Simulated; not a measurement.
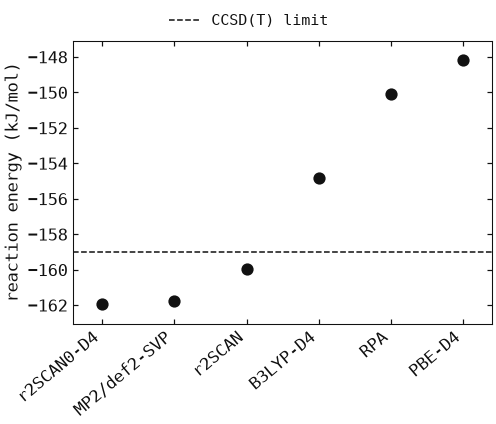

Electronic reaction energy of C₂H₅AlBrF (C[CH2][Al]([F])[Br]) + HBr (Br) → AlBr₂F ([F][Al]([Br])[Br]) + C₂H₆ (CC) (SMILES in brackets) at several levels (functionals in def2-TZVPP unless a basis is named), isolated molecules at PBE0-D4 triple-zeta geometries, minima by their frequencies, no zero-point or thermal terms. The line is frozen-core CCSD(T) at the basis limit (MP2 extrapolated from triple and quadruple zeta, plus CCSD(T) less MP2 in a smaller set). RPA holds a correlation term that converges slowly with the basis, so part of the distance to the limit is basis error. No dispersion term is added to r2SCAN. The distance of MP2/def2-SVP to the limit includes basis error.

Which level comes closest to the line (CCSD(T) limit), and which misses most?

Answer. Closest r2SCAN (−159.9 kJ/mol), against −159.0 kJ/mol; farthest PBE-D4 (−148.2 kJ/mol).

Give the values.

Answer.
| level | kJ/mol | less CCSD(T) limit |
| --- | --- | --- |
| r2SCAN0-D4 | −162.0 | −2.9 |
| MP2/def2-SVP | −161.8 | −2.7 |
| r2SCAN | −159.9 | −0.9 |
| B3LYP-D4 | −154.8 | 4.2 |
| RPA | −150.1 | 8.9 |
| PBE-D4 | −148.2 | 10.8 |
| CCSD(T) limit | −159.0 | 0.0 |

Caveats: no scalar relativity up to krypton; outer-core shells are correlated without core-valence functions, which makes the correlated values less sure; one conformer of each flexible molecule.
